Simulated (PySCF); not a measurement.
# C$_{2}$H$_{11}$GeOSi$_{2}$ (SMILES C[O][GeH2][Si](C)[SiH3]) (doublet): what the fields show

Input file:

```
{"job": {"kind": "epr", "basis": "pcH-1"}, "charge": 0, "multiplicity": 2}
C      2.360128     0.755679    -0.234921
O      1.068202     0.371411     0.116090
Ge     0.683712    -0.954609     1.384159
Si    -1.521873    -0.150840     0.791338
C     -2.410086    -1.662947    -0.001263
Si    -0.948887     1.517221    -0.772401
H      3.009735    -0.115853    -0.360177
H      2.798400     1.404307     0.529843
H      2.318302     1.303735    -1.180068
H      1.431560    -0.357738     2.616484
H      1.795109    -1.983397     0.965301
H     -3.379663    -1.377324    -0.399808
H     -1.821496    -2.068130    -0.822591
H     -2.571956    -2.463982     0.716586
H     -0.309355     2.645824    -0.105367
H     -0.254608     1.122729    -1.996677
H     -2.254221     2.025944    -1.256439
```

Launched as:

```sh
OMP_NUM_THREADS=1 python probes_run.py task.json out
```

Geometry: GFN2-xTB.

The calculation used PySCF 2.14.0, density-fitted response routines, UKS B3LYP, def2-TZVP-core on Ge, pcH-1 on C H O Si, non-relativistic, mean-field spin-orbit, GIAO.

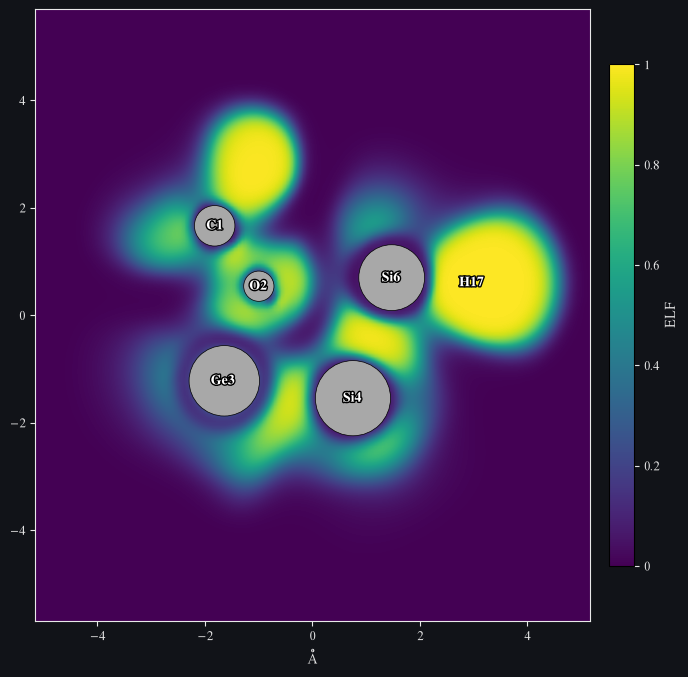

Figure 1. ELF on the plane of atoms C1, O2 and Ge3. Grey discs cover the atomic cores.

What does the map show?

Answer.
- Atoms in the plane: C, O, Ge, Si and H.
- C–O (1.39 Å): the ELF peaks at about 0.90 between the atoms: a polar covalent bond.
- Ge–O (1.87 Å): the ELF peaks at about 0.85 in the valence shell of O, 0.6 Å from its nucleus, and is about 0.35 at the midpoint.
- Si–Si (2.36 Å): the ELF peaks at about 1 between the atoms; a shared electron pair.
- Si–Ge (2.42 Å): the ELF peaks at about 0.90 between the atoms: localised, covalent bonding.
- Si–H (1.48 Å): the ELF climbs to about 1 towards the hydrogen, as it does in any bond to H.

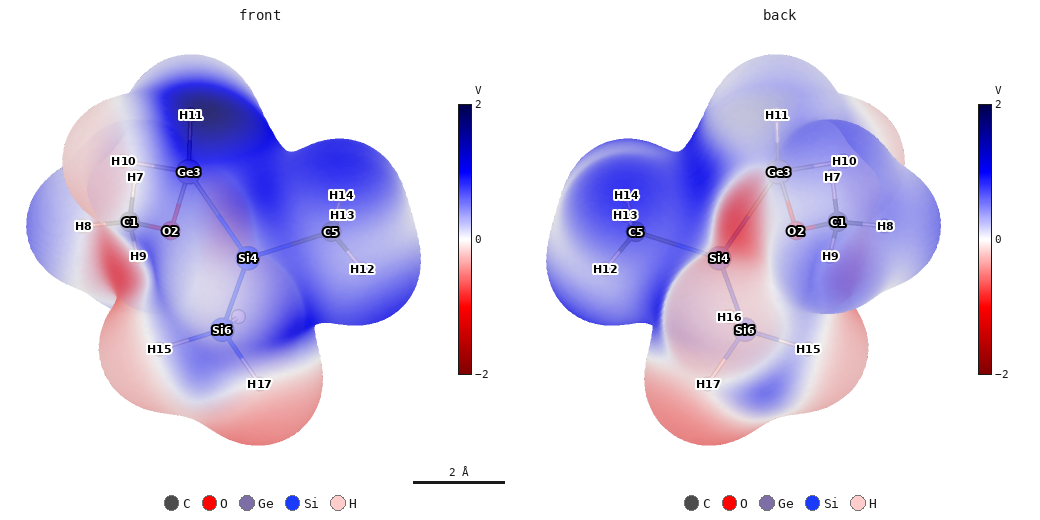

Figure 2. The electrostatic potential painted on the density surface at 0.002 e/bohr³, seen from the front and from behind; the colour scale runs from red (negative) to blue (positive).

Which sites attract a positive test charge, and which a negative one?

Answer. A positive charge is drawn to the negative regions and a negative charge to the positive ones. The most negative region (about −0.7 V, or −16 kcal/mol for a unit charge) lies over O2, the most positive (about +1.7 V, or +39 kcal/mol for a unit charge) over Ge3.

The PySCF run behind this (17 atoms in its input) took 5.2 min (wall time) on one thread of Arm Neoverse V2, with a peak memory of 1.5 GiB. The host was shared, so the time is rough.
